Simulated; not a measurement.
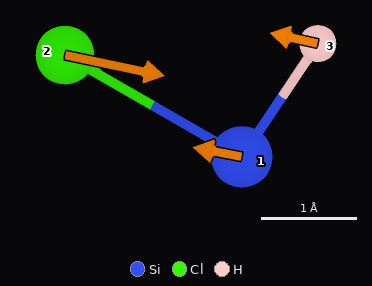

This is a relaxation of SiHCl. The starting structure is drawn; orange arrows show the displacements, 20 times their true length. The two geometries are superimposed by the best rigid fit.

A ball-and-stick model, seen at a tilt.

Computed with RKS PBE0-D4/def2-TZVP.

The input:
```yaml
crystal:
  periodic: [false, false, false]
  atoms:
    - {symbol: Si, position_ang: [-0.456357, -0.704586, -1.093017]}
    - {symbol: Cl, position_ang: [1.155592, -1.937059, -0.361405]}
    - {symbol: H, position_ang: [-1.463761, -1.134194, -0.027187]}
basis:
  gaussian: {orbitals: def2-TZVP}
hamiltonian: {xc: pbe0, dispersion: d4}
relax: {f_tol: 0.005, max_steps: 200}
```

Atoms of which element are displaced furthest, and by how much?

Chlorine: up to 0.056 Å, against 0.028 Å for silicon.

What happened in the run?

Over 3 geometry steps the energy falls by 0.048 eV. The largest force component goes from 0.86 to 0.0038 eV/Å. The largest move after the best rigid fit is that of Cl2, 0.056 Å. By element the largest moves are Cl 0.056 Å, Si 0.028 Å, H 0.028 Å. Among the contacts that change: Si1–Cl2 2.157 → 2.077 Å. The run took about 6 core-seconds on a shared host.
